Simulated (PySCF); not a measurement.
# C₅H₄O₃: runs on many settings, part 2 of 2

PySCF 2.14.0. Atoms count from 0. The steps go on from the part before.

## (4) Spin-spin couplings: B97-2/Sadlej pVTZ

The job: settings as JSON, then the geometry in Å.

```
{"job": {"kind": "j", "xc": "B97-2", "basis": "Sadlej pVTZ", "scf": {"level_shift": 0.3}}, "charge": 0, "multiplicity": 1}
C      3.289533     0.790035    -0.159223
C      2.324765     0.091964    -0.011311
C      1.195948    -0.787649     0.177066
O      1.265506    -1.947965     0.434024
O      0.047338    -0.054482     0.009040
C     -1.219522    -0.589178     0.123760
C     -2.219558     0.501296    -0.125479
O     -1.453399    -1.725850     0.378626
H      4.130715     1.406909    -0.289997
H     -3.224384     0.099732    -0.041661
H     -2.062763     0.914654    -1.118923
H     -2.072980     1.299847     0.598051
```

Level: B97-2/Sadlej pVTZ indirect spin-spin coupling, non-relativistic, gas phase.

What it wrote:

```text
final grid: 111152 points
cycle   1  E = -418.1277979908  dE =  1.705e+00  |g| = 1.299e+00  |ddm| = 2.375e+01
cycle   2  E = -418.0534585556  dE =  7.434e-02  |g| = 1.612e+00  |ddm| = 6.903e+00
cycle   3  E = -418.4559902287  dE = -4.025e-01  |g| = 4.702e-01  |ddm| = 2.734e+00
cycle   4  E = -418.4947080061  dE = -3.872e-02  |g| = 1.482e-01  |ddm| = 1.009e+00
cycle   5  E = -418.4994711854  dE = -4.763e-03  |g| = 2.066e-02  |ddm| = 2.721e-01
cycle   6  E = -418.4996395518  dE = -1.684e-04  |g| = 7.494e-03  |ddm| = 1.018e-01
cycle   7  E = -418.4996601494  dE = -2.060e-05  |g| = 3.770e-03  |ddm| = 4.173e-02
cycle   8  E = -418.4996642697  dE = -4.120e-06  |g| = 1.085e-03  |ddm| = 1.638e-02
cycle   9  E = -418.4996648669  dE = -5.973e-07  |g| = 3.821e-04  |ddm| = 9.479e-03
cycle  10  E = -418.4996649736  dE = -1.067e-07  |g| = 1.921e-04  |ddm| = 2.158e-03
cycle  11  E = -418.4996649966  dE = -2.297e-08  |g| = 1.141e-04  |ddm| = 9.167e-04
cycle  12  E = -418.4996650027  dE = -6.096e-09  |g| = 5.243e-05  |ddm| = 5.353e-04
cycle  13  E = -418.4996650041  dE = -1.416e-09  |g| = 2.092e-05  |ddm| = 2.090e-04
cycle  14  E = -418.4996650044  dE = -2.678e-10  |g| = 9.723e-06  |ddm| = 1.024e-04
level shift removed, Fock matrix diagonalised once more
converged SCF energy = -418.4996650044

Indirect spin-spin couplings (Hz)
  i      j    bonds     total        FC       PSO       DSO        SD
  0 C    1 C    1    196.247   190.435     5.699     0.113         -
  0 C    2 C    2     20.399    19.536     0.952    -0.089         -
  0 C    3 O    3     -2.925    -1.004    -1.977     0.056         -
  0 C    4 O    3     -4.076    -3.698    -0.406     0.027         -
  0 C    5 C    4      0.489     0.481     0.074    -0.066         -
  0 C    6 C    5      0.260     0.256     0.044    -0.041         -
  0 C    8 H    1    248.074   249.909    -2.329     0.494         -
  1 C    2 C    1    143.812   145.757    -2.302     0.357         -
  1 C    3 O    2     -2.328    -2.860     0.504     0.028         -
  1 C    4 O    2    -29.984   -29.965     0.019    -0.038         -
  1 C    5 C    3      3.711     3.663     0.110    -0.062         -
  1 C    6 C    4      1.815     1.819     0.035    -0.039         -
  1 C    7 O    4     -0.232    -0.251    -0.019     0.038         -
  1 C    8 H    2     43.289    39.660     4.792    -1.163         -
  1 C    9 H    5      0.272     0.326     0.190    -0.244         -
  2 C    3 O    1     29.915    18.176    11.859    -0.120         -
  2 C    4 O    1     32.939    28.772     4.367    -0.200         -
  2 C    5 C    2     -4.062    -3.933    -0.135     0.006         -
  2 C    6 C    3      2.860     2.807     0.128    -0.075         -
  2 C    7 O    3     -0.238    -0.249     0.010     0.001         -
  2 C    8 H    3      4.951     5.002     0.318    -0.369         -
  2 C    9 H    4      2.018     2.131     0.234    -0.347         -
  2 C   10 H    4     -0.296    -0.238     0.150    -0.208         -
  2 C   11 H    4     -0.299    -0.241     0.151    -0.209         -
  3 O    5 C    3     -0.121    -0.123    -0.004     0.006         -
  3 O    6 C    4     -0.322    -0.272    -0.094     0.044         -
  3 O    8 H    4      0.362     0.528    -0.360     0.194         -
  4 O    5 C    1     41.444    37.501     4.142    -0.198         -
  4 O    6 C    2    -20.757   -21.098     0.362    -0.020         -
  4 O    8 H    4      0.560     0.571    -0.140     0.129         -
  4 O    9 H    3     -8.959    -9.090    -0.105     0.236         -
  4 O   10 H    3      0.222     0.238     0.071    -0.087         -
  4 O   11 H    3      0.236     0.251     0.071    -0.086         -
  5 C    6 C    1     63.819    65.224    -1.701     0.296         -
  5 C    7 O    1     31.509    18.842    12.781    -0.115         -
  5 C    8 H    5     -0.164    -0.089     0.151    -0.226         -
  5 C    9 H    2     -4.482    -4.175    -0.380     0.072         -
  5 C   10 H    2     -8.271    -8.297    -0.097     0.123         -
  5 C   11 H    2     -8.230    -8.257    -0.095     0.122         -
  6 C    7 O    2     -0.765    -2.147     1.338     0.045         -
  6 C    9 H    1    121.773   120.416     0.647     0.709         -
  6 C   10 H    1    112.685   111.162     0.780     0.743         -
  6 C   11 H    1    112.839   111.317     0.779     0.743         -
  7 O    9 H    3     -0.246    -0.880     0.602     0.032         -
  7 O   10 H    3     -1.188    -1.579     0.125     0.266         -
  7 O   11 H    3     -1.185    -1.575     0.124     0.266         -
  8 H    9 H    7     -0.223    -0.013     0.543    -0.753         -
  9 H   10 H    2    -10.010    -9.471     2.120    -2.658         -
  9 H   11 H    2    -10.013    -9.474     2.121    -2.660         -
 10 H   11 H    2    -14.018   -13.633     2.020    -2.405         -
```

Run time: 43 s. Hardware: 1 thread of AMD EPYC 7B13, shared host; peak memory 0.94 GiB.

The basis is not made for couplings: without tight functions at the nuclei these values are rough.

A choice of the couplings up to four bonds, sorted by the number of bonds, with means over like pairs; isotopes 13C, 1H, 17O:

| pair | bonds | J (Hz) | Fermi contact (Hz) | dihedral (°) |
| --- | --- | --- | --- | --- |
| C0–H8 | 1 | 248.1 | 249.9 | – |
| C0–C1 | 1 | 196.2 | 190.4 | – |
| C1–C2 | 1 | 143.8 | 145.8 | – |
| C6–H9 | 1 | 115.8 | 114.3 | – |
| C5–C6 | 1 | 63.8 | 65.2 | – |
| O4–C5 | 1 | 41.4 | 37.5 | – |
| C2–O4 | 1 | 32.9 | 28.8 | – |
| C5–O7 | 1 | 31.5 | 18.8 | – |
| C2–O3 | 1 | 29.9 | 18.2 | – |
| C1–H8 | 2 | 43.3 | 39.7 | – |
| C1–O4 | 2 | -30.0 | -30.0 | – |
| O4–C6 | 2 | -20.8 | -21.1 | – |
| C0–C2 | 2 | 20.4 | 19.5 | – |
| H9–H10 | 2 | -11.3 | -10.9 | – |
| C5–H9 | 2 | -7.0 | -6.9 | – |
| C2–C5 | 2 | -4.1 | -3.9 | – |
| C1–O3 | 2 | -2.3 | -2.9 | – |
| C2–H8 | 3 | 5.0 | 5.0 | – |
| C0–O4 | 3 | -4.1 | -3.7 | – |
| C1–C5 | 3 | 3.7 | 3.7 | -180 |
| C0–O3 | 3 | -2.9 | -1.0 | – |
| C2–C6 | 3 | 2.9 | 2.8 | -180 |
| O4–H9 | 3 | -2.8 | -2.9 | – |
| C1–C6 | 4 | 1.8 | 1.8 | – |

Means hide unlike values in this fixed geometry: O4–H9 from -9.0 to 0.2 Hz. They hold only if the pairs exchange fast.

The spin-dipole term was not solved, so all couplings lack that part.

The response was solved for the nuclei of C, H alone, so couplings that need other nuclei can be missing.

Quadrupole couplings from the field gradients of the same density:

| atom | isotope | eQq/h (MHz) | η |
| --- | --- | --- | --- |
| O7 | 17O | 10.5 | 0.27 |
| O3 | 17O | 10.4 | 0.23 |
| O4 | 17O | -9.231 | 0.04 |

## (5) Excited states and response: LC-wPBE/pcseg-1

Same as in step 4 but for these lines:

```diff
@@ -1,2 +1,2 @@
-{"job": {"kind": "j", "xc": "B97-2", "basis": "Sadlej pVTZ", "scf": {"level_shift": 0.3}}, "charge": 0, "multiplicity": 1}
+{"job": {"kind": "uv", "xc": "LC-wPBE", "basis": "pcseg-1", "nstates": 12, "ntriplets": 0, "tda": false}, "charge": 0, "multiplicity": 1}
 C      3.289533     0.790035    -0.159223
```

Level: TDDFT LC-wPBE/pcseg-1, vertical, gas phase, core orbitals frozen in the response.

What it wrote:

```text
coarse grid: 11168 points
cycle   1  E = -417.7689101311  dE =  1.886e+00  |g| = 1.231e+00  |ddm| = 3.881e+00
cycle   2  E = -417.5189573107  dE =  2.500e-01  |g| = 1.804e+00  |ddm| = 2.515e+00
cycle   3  E = -418.0832189217  dE = -5.643e-01  |g| = 2.023e-01  |ddm| = 1.513e+00
cycle   4  E = -418.0898162400  dE = -6.597e-03  |g| = 8.558e-02  |ddm| = 1.783e-01
cycle   5  E = -418.0912426765  dE = -1.426e-03  |g| = 1.555e-02  |ddm| = 8.252e-02
cycle   6  E = -418.0913202083  dE = -7.753e-05  |g| = 5.551e-03  |ddm| = 2.967e-02
cycle   7  E = -418.0913321952  dE = -1.199e-05  |g| = 2.577e-03  |ddm| = 1.134e-02
cycle   8  E = -418.0913341191  dE = -1.924e-06  |g| = 1.230e-03  |ddm| = 3.799e-03
final grid: 111152 points
cycle   9  E = -418.1855886923  dE = -2.886e-05  |g| = 5.610e-03  |ddm| = 6.969e-02
cycle  10  E = -418.1855884207  dE =  2.716e-07  |g| = 6.073e-03  |ddm| = 1.094e-02
cycle  11  E = -418.1855951178  dE = -6.697e-06  |g| = 6.128e-04  |ddm| = 4.508e-03
cycle  12  E = -418.1855954413  dE = -3.235e-07  |g| = 3.766e-04  |ddm| = 6.977e-04
cycle  13  E = -418.1855952298  dE =  2.115e-07  |g| = 1.156e-04  |ddm| = 4.765e-04
cycle  14  E = -418.1855952342  dE = -4.372e-09  |g| = 3.261e-05  |ddm| = 1.524e-04
cycle  15  E = -418.1855952351  dE = -8.638e-10  |g| = 2.039e-05  |ddm| = 1.012e-04
converged SCF energy = -418.1855952351

Static polarisability (au): isotropic 54.992, principal 31.461 52.562 80.955

Singlet excitations
state   eV       nm        f      main configurations
  1   4.8265    256.9   0.00054   H->L 0.61, H-1->L 0.26
  2   5.4299    228.3   0.00075   H-1->L 0.51, H->L+1 0.27, H->L 0.11
  3   5.9638    207.9   0.00002   H-3->L 0.60, H->L+1 0.17, H-1->L+1 0.10
  4   6.3513    195.2   0.07129   H-2->L 0.66, H-1->L+2 0.20
  5   7.1708    172.9   0.00006   H-2->L+2 0.94
  6   7.6327    162.4   0.00047   H->L+1 0.32, H-3->L 0.23, H->L 0.17
  7   7.7281    160.4   0.13574   H-4->L 0.84
  8   8.8324    140.4   0.00019   H-1->L+1 0.34, H-3->L+1 0.24, H-6->L 0.17
  9   9.1386    135.7   0.14857   H->L+2 0.50, H-3->L+2 0.26
 10   9.2195    134.5   0.00077   H-6->L 0.51, H->L+1 0.12, H-1->L+1 0.11
 11   9.2856    133.5   0.62650   H-1->L+2 0.37, H-2->L 0.28, H->L+2 0.13
 12   9.6888    128.0   0.13357   H-4->L+1 0.58, H->L+2 0.10, H-5->L 0.09
```

It took 25 s on 1 thread of AMD EPYC 7B13, shared host; peak memory 0.64 GiB.

Key values: HOMO -10.96 eV, LUMO 0.35 eV; lowest singlet 4.83 eV.

## (6) Excited states and response: PBE0/def2-SVPD

Same as in step 5 but for these lines:

```diff
@@ -1,2 +1,2 @@
-{"job": {"kind": "uv", "xc": "LC-wPBE", "basis": "pcseg-1", "nstates": 12, "ntriplets": 0, "tda": false}, "charge": 0, "multiplicity": 1}
+{"job": {"kind": "uv", "xc": "PBE0", "basis": "def2-SVPD", "nstates": 12, "ntriplets": 5, "tda": false}, "charge": 0, "multiplicity": 1}
 C      3.289533     0.790035    -0.159223
```

Method: TDDFT PBE0/def2-SVPD, vertical, gas phase, core orbitals frozen in the response.

What it wrote:

```text
coarse grid: 11168 points
cycle   1  E = -417.4440931518  dE =  1.554e+00  |g| = 1.142e+00  |ddm| = 9.871e+00
cycle   2  E = -416.5370197427  dE =  9.071e-01  |g| = 2.460e+00  |ddm| = 4.532e+00
cycle   3  E = -417.6768088897  dE = -1.140e+00  |g| = 4.021e-01  |ddm| = 3.078e+00
cycle   4  E = -417.7065867383  dE = -2.978e-02  |g| = 1.210e-01  |ddm| = 5.575e-01
cycle   5  E = -417.7089471621  dE = -2.360e-03  |g| = 3.628e-02  |ddm| = 1.536e-01
cycle   6  E = -417.7092323495  dE = -2.852e-04  |g| = 1.058e-02  |ddm| = 7.062e-02
cycle   7  E = -417.7092508275  dE = -1.848e-05  |g| = 5.580e-03  |ddm| = 1.971e-02
cycle   8  E = -417.7092576980  dE = -6.870e-06  |g| = 1.198e-03  |ddm| = 7.440e-03
final grid: 111152 points
cycle   9  E = -417.7880677393  dE = -9.470e-06  |g| = 1.418e-02  |ddm| = 1.584e-01
cycle  10  E = -417.7879868844  dE =  8.085e-05  |g| = 2.502e-02  |ddm| = 3.985e-02
cycle  11  E = -417.7881032935  dE = -1.164e-04  |g| = 3.894e-03  |ddm| = 2.625e-02
cycle  12  E = -417.7881061917  dE = -2.898e-06  |g| = 3.189e-04  |ddm| = 3.937e-03
cycle  13  E = -417.7881062100  dE = -1.824e-08  |g| = 1.324e-04  |ddm| = 6.013e-04
cycle  14  E = -417.7881062128  dE = -2.844e-09  |g| = 7.395e-05  |ddm| = 3.069e-04
cycle  15  E = -417.7881062140  dE = -1.204e-09  |g| = 1.877e-05  |ddm| = 1.112e-04
cycle  16  E = -417.7881062141  dE = -8.652e-11  |g| = 4.984e-06  |ddm| = 3.393e-05
converged SCF energy = -417.7881062141

Static polarisability (au): isotropic 67.862, principal 44.071 66.242 93.273

Singlet excitations
state   eV       nm        f      main configurations
  1   4.3956    282.1   0.00029   H->L 0.84, H-1->L 0.11
  2   4.9722    249.4   0.00034   H-1->L 0.82, H->L 0.09
  3   5.7113    217.1   0.00004   H-3->L 0.70, H->L+1 0.21
  4   6.0133    206.2   0.10736   H-2->L 0.78, H-1->L+2 0.15
  5   6.3085    196.5   0.00054   H->L+1 0.61, H-3->L 0.24
  6   6.9361    178.8   0.09585   H-4->L 0.83, H->L+2 0.13
  7   7.1696    172.9   0.00010   H-2->L+2 0.95
  8   7.3723    168.2   0.00007   H-1->L+1 0.81
  9   7.5326    164.6   0.03123   H->L+2 0.79, H-4->L 0.12
 10   7.6223    162.7   0.05145   H->L+3 0.92
 11   7.8863    157.2   0.05892   H-2->L+1 0.73, H-1->L+2 0.15
 12   8.1511    152.1   0.00022   H-6->L 0.85

Triplet excitations (Tamm-Dancoff, eV): 3.9372 4.3810 4.5877 5.2081 5.5580
```

Wall time 30 s (1 thread of AMD EPYC 7B13, shared host); peak memory 0.86 GiB.

In short: HOMO -8.24 eV, LUMO -2.07 eV; lowest singlet 4.40 eV.

## (7) Comparing the runs: electronic excitations

Excitations and ground-state properties, with basis size and wall time:

| run | lowest singlet (eV) | brightest (eV) | f | gap (eV) | α (Å³) | μ (D) | functions | time |
| --- | --- | --- | --- | --- | --- | --- | --- | --- |
| B97-D/ANO-RCC-VDZP | 3.75 | 5.56 | 0.112 | 3.66 | 9.34 | 4.43 | 132 | 55 s |
| LC-wPBE/pcseg-1 | 4.83 | 9.29 | 0.626 | 11.31 | 8.15 | 4.56 | 132 | 25 s |
| PBE0/def2-SVPD | 4.40 | 6.01 | 0.107 | 6.17 | 10.06 | 4.62 | 201 | 30 s |

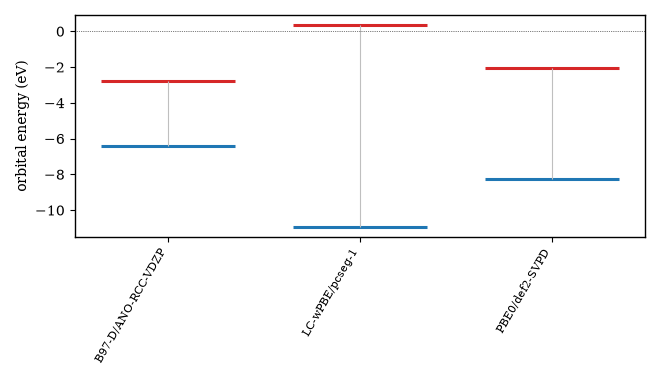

HOMO (blue) and LUMO (red) run by run.

## (8) Results

This closing draws on all 2 parts.

| quantity | value |
| --- | --- |
| shieldings of C, H, O (KT3/def2-SVPD, cyclohexane, a mean where the table joins atoms) | C5 38.8, C2 58.3, C0 127.9, C1 129.5, C6 172.9, H8 29.4, H9 29.8, O7 -73.6 ppm and more |
| lowest singlet (B97-D/ANO-RCC-VDZP) | 3.75 eV (331 nm), f = 0.000 |
| brightest single state of those computed | state 5, 5.56 eV, f = 0.112 |
| lowest triplet | 3.49 eV |
| potential on the surface of density 0.002 e/bohr³, 1st and 99th percentile | -1.83 V and 1.88 V |
| largest coupling of the table (B97-2/Sadlej pVTZ) | 1J(C,H) C0–H8, 248.1 Hz |
| range of the lowest singlet | 3.75 to 4.83 eV |

**Reading.** Single values in the summary come from the first sound run of each kind (KT3/def2-SVPD; B97-D/ANO-RCC-VDZP; B97-2/Sadlej pVTZ), which need not be the best level. The lowest singlet, at 3.75 eV, is HOMO→LUMO 0.99 and is dark; of the 6 states computed, the strongest absorption comes from state 5 at 5.56 eV. The lowest triplet lies 0.26 eV below the lowest singlet (triplets in Tamm-Dancoff, singlets in full TDDFT). By nearest atom (B97-D/ANO-RCC-VDZP), the HOMO sits on O7 48 %; O3 28 % and the LUMO on C2 27 %; O3 22 %. Of the pairs tabulated at B97-2/Sadlej pVTZ, C0–H8 couples most strongly (248.1 Hz; Fermi contact 249.9 Hz). The lowest singlet runs from 3.75 eV (B97-D/ANO-RCC-VDZP) to 4.83 eV (LC-wPBE/pcseg-1), while the orbital gap spans 3.66 to 11.31 eV. The lowest state need not be the same one in every run. The runs solved for a few states only, so the brightest column depends on that window. Couplings from bases without tight functions are rough.
